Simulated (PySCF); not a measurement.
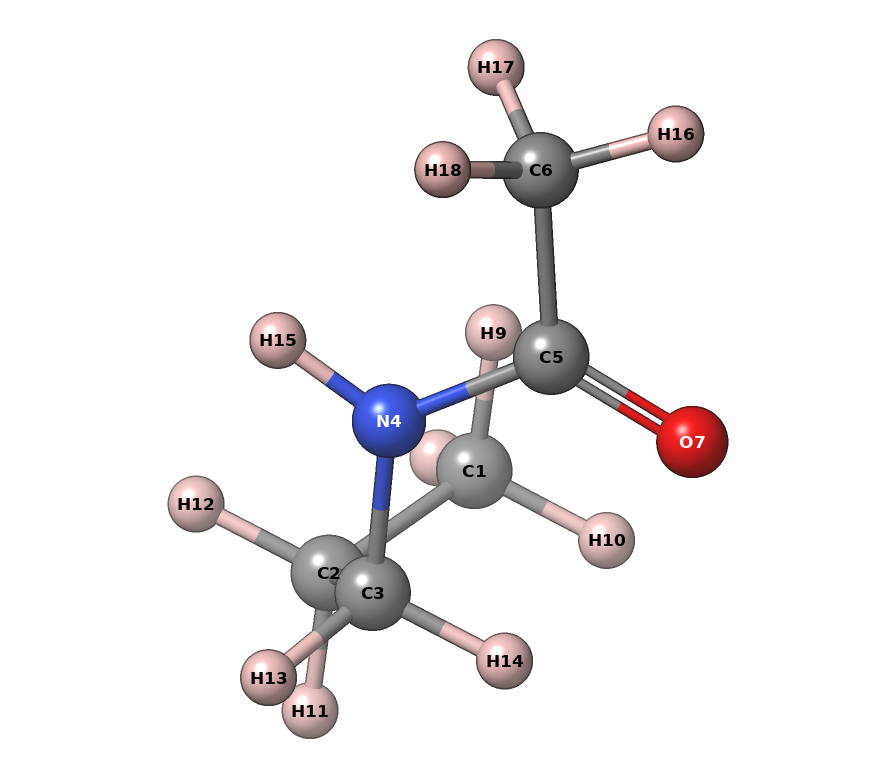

C2 lies behind C3. The molecule seen a little off the C3–C2 bond, C3 in front. Distant atoms are faded towards the background colour. The computed structure is the end point of a PBE0-D3(BJ)/def2-SVP optimisation. No frequency run is at hand to confirm it as a minimum.

Question: What is the torsion angle N4–C3–C2–C1? The sign is positive where the front bond must turn clockwise to cover the back bond.

Answer: 61°, synclinal (gauche). The bonds about C3–C2 are staggered.

Timing: the PBE0-D3(BJ)/def2-SVP geometry optimisation behind this (18 atoms in its input) took 42 s (wall time) on one thread (processor not recorded).
